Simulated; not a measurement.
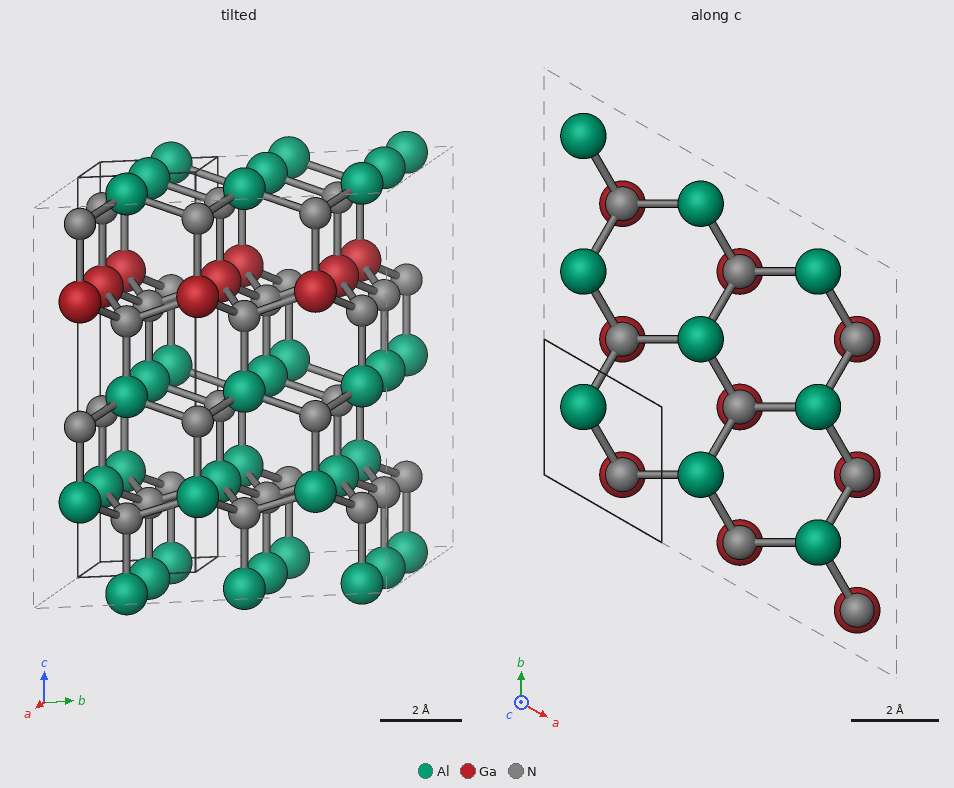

The crystal in a ball-and-stick representation, seen slightly off an axis and along the c axis. Solid lines give the conventional unit cell, repeated here 3×3×1 times.

Al3GaN4, space group P3m1 (No. 156), a = 3.13 Å, b = 3.13 Å, c = 10.07 Å, α = 90.00°, β = 90.00°, γ = 120.00°.

Method: difference of finished runs, DFT, r2SCAN, plane waves, PAW; plane waves up to 500 eV.

Question: Classify it as metallic or gapped, with the value.

Answer: An insulator at this level, with a gap of 3.91 eV.

The structure comes from a structure type filled with these elements by a generator (whether the compound takes this form wasn't checked). Earlier steps of the study, as a rule a relaxation of our own, may have changed the cell and positions, so they can lie some per cent off the listed ones. A calculation with the program used it as input.
